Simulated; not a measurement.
# Charge states of K_Ga in GaN

K on a Ga site (K_Ga) in GaN (F4̄3m), in a supercell of 54 atoms. The energies are r²SCAN results of an electronic-structure code. Formation energies are given with chemical potentials of the pure elements. For Ga that is the Ga-rich limit. Other conditions shift all charge states alike, by an amount that depends on the compounds of K too. The solid line is the lowest formation energy, dotted lines continue each charge state, and the slope is the charge.

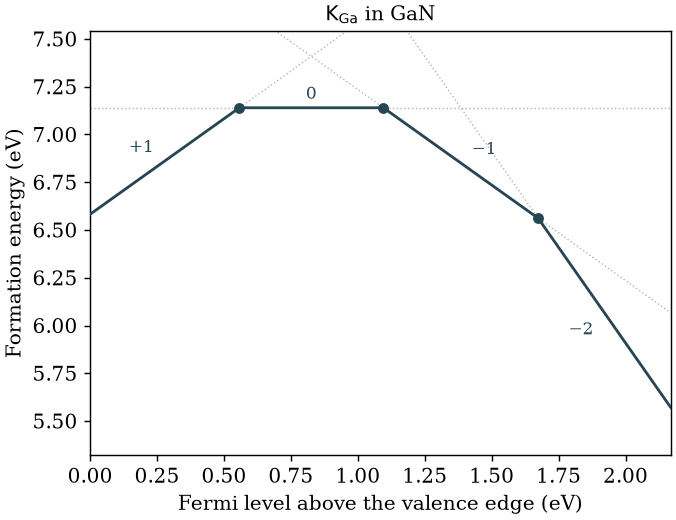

From the valence edge to the conduction edge the lowest charge state goes +1 → 0 → −1 → −2. The transition levels are ε(+1/0) = 0.56 eV, ε(0/−1) = 1.10 eV and ε(−1/−2) = 1.67 eV, counted from the valence edge.

| charge state | formation energy at the valence edge (eV) | at the conduction edge (eV) |
| --- | --- | --- |
| +1 | 6.58 | 8.75 |
| 0 | 7.14 | 7.14 |
| −1 | 8.24 | 6.07 |
| −2 | 9.91 | 5.57 |

Charge states from +1 to −2 were run. The corrections for finite cell size reach 0.76 eV. The gap is 2.17 eV in r²SCAN, as a rule still less than the measured one. The chemical potential of K is that of the pure element; where a compound with the host's elements holds it more firmly, the true limit is lower, which raises all these energies alike and leaves the levels alone.

Values given without a source come from calculations.

Measured cost of this study's runs, whether or not they are used above, on shared hosts:

| run | level | formula | atoms | charge | k-mesh | cutoff | hardware | runs | wall time |
| --- | --- | --- | --- | --- | --- | --- | --- | --- | --- |
| cell relaxation | r2SCAN | GaN | 2 | 0 | 11×11×11 | 500 eV | 1 × NVIDIA GB200 (shared by up to 2 runs) with 32 threads of Arm Neoverse V2 | 1 | 3.6 s |
| SCF | r2SCAN | GaN | 2 | 0 | 11×11×11 | 500 eV | 1 × NVIDIA GB200 (shared by up to 2 runs) with 32 threads of Arm Neoverse V2 | 1 | 2.9 s |
| SCF | r2SCAN | GaN | 54 | 0 | 1×1×1 | 500 eV | 1 × NVIDIA GB200 (shared by up to 2 runs) with 32 threads of Arm Neoverse V2 | 2 | 3.2 to 3.4 s each |
| relaxation of atoms | r2SCAN | KGa26N27 | 54 | -2 to 0 | 2×2×2 | 500 eV | 1 × NVIDIA GB200 (shared by up to 2 runs) with 32 threads of Arm Neoverse V2 | 2 | 8.2 to 21 s each |
| relaxation of atoms | r2SCAN, spin-polarised | KGa26N27 | 54 | -1 to +1 | 2×2×2 | 500 eV | 1 × NVIDIA GB200 (shared by up to 2 runs) with 32 threads of Arm Neoverse V2 | 4 | 16 to 27 s each |
| relaxation of atoms | r2SCAN | GaN | 2 | 0 | 6×6×6 | 500 eV | 1 × NVIDIA GB200 (shared by up to 2 runs) with 32 threads of Arm Neoverse V2 | 1 | 3.3 s |
| SCF, from a saved state | r2SCAN | KGa26N27 | 54 | -2 to 0 | 2×2×2 | 500 eV | 1 × NVIDIA GB200 (shared by up to 2 runs) with 32 threads of Arm Neoverse V2 | 2 | 2.4 to 2.7 s each |
| SCF and fields at the nuclei, from a saved state | r2SCAN, spin-polarised | KGa26N27 | 54 | -1 to +1 | 2×2×2 | 500 eV | 1 × NVIDIA GB200 (shared by up to 2 runs) with 32 threads of Arm Neoverse V2 | 4 | 5.2 to 5.8 s each |
| SCF and bands | r2SCAN | GaN | 2 | 0 | 6×6×6 | 500 eV | 1 × NVIDIA GB200 (shared by up to 2 runs) with 32 threads of Arm Neoverse V2 | 1 | 2.2 s |
| place-levels (post-processing) | r2SCAN | KGa26N27 | 54 | 0 | – | – | 32 threads of Arm Neoverse V2 | 1 | 0.3 s |

Each time is that of one step. Some steps read the files of earlier runs, which need not all be listed here.
